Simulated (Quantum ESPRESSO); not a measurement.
# Band gap under strain: 1T-PdTe₂ monolayer

Runs of 1T-PdTe₂ monolayer, by PBE in Quantum ESPRESSO; each point is a run of its own. Spin–orbit coupling is left out.

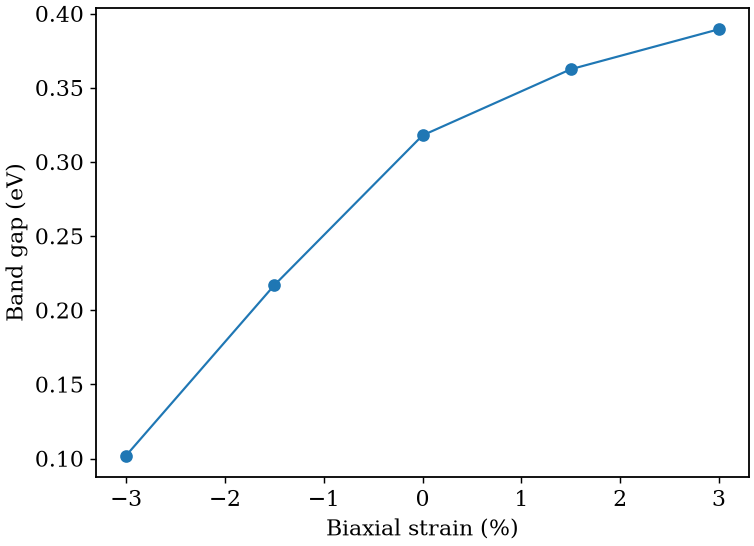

The gap is 0.32 eV in the starting cell, from which the strain counts, 0.10 eV at −3 % and 0.39 eV at +3 %. The gaps are taken between the mesh's k-points, so a finer mesh can make them a little smaller.

```
Biaxial strain (%)  Band gap (eV)
                −3          0.102
              −1.5          0.217
                 0          0.318
               1.5          0.362
                 3          0.390
```

Unless a measurement is named, the values are calculated.

The run (Quantum ESPRESSO, whole script of 5 runs, PBE, Te2Pd, k-mesh 12×12×1, cutoff 40 Ry) took 2.8 min on 4 MPI ranks of Arm Neoverse V2, shared host.

[This study's Quantum ESPRESSO runs used version 7.5.]
